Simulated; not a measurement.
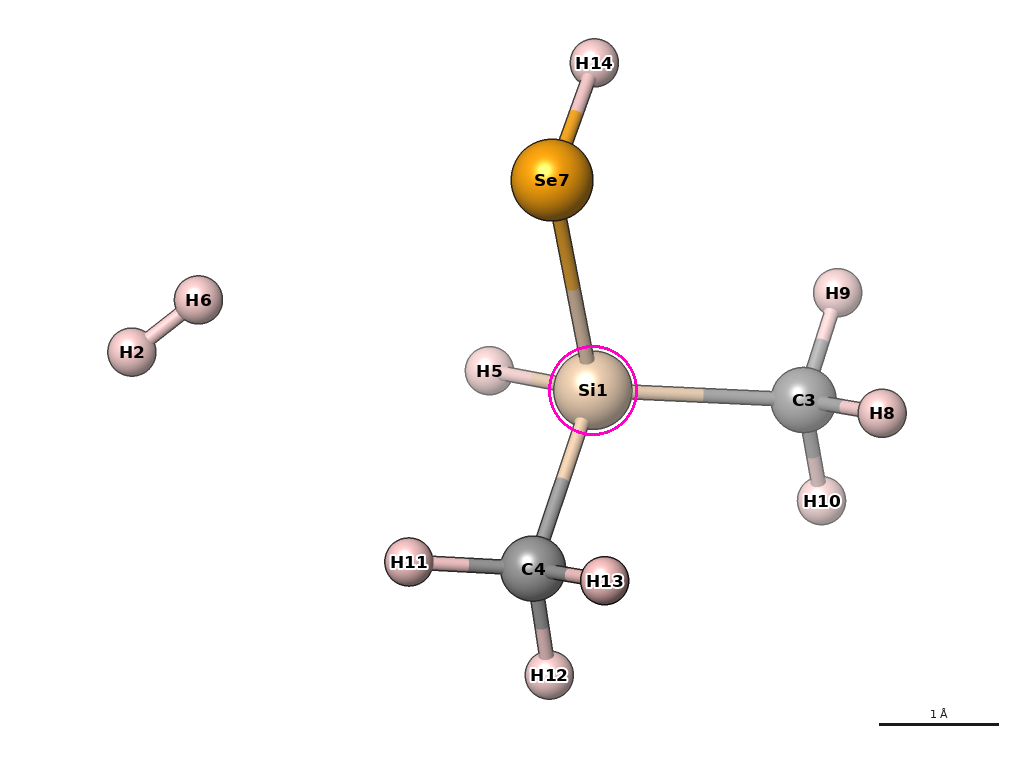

Orthographic view. Atoms fade into the background with distance from the viewer. Computed geometry: PBE0-D4/def2-TZVP optimisation.

### Which atoms are bonded to the circled atom?

The circled atom is Si1; it is bonded to C3, C4, H5, Se7.

### Of Si1 and H5, which is nearer the viewer?

Si1; the bond to H5 points away from the viewer, so it looks shorter than its 1.49 Å.

### Which atom is nearest the viewer?

H13, 1.6 Å in front of the mean position.

Cost: the PBE0-D4/def2-TZVP run behind this (14 atoms in its input) took 58 s of wall time on 8 threads of Intel Xeon 6975P-C. The host was shared with other jobs. The program was a development build.
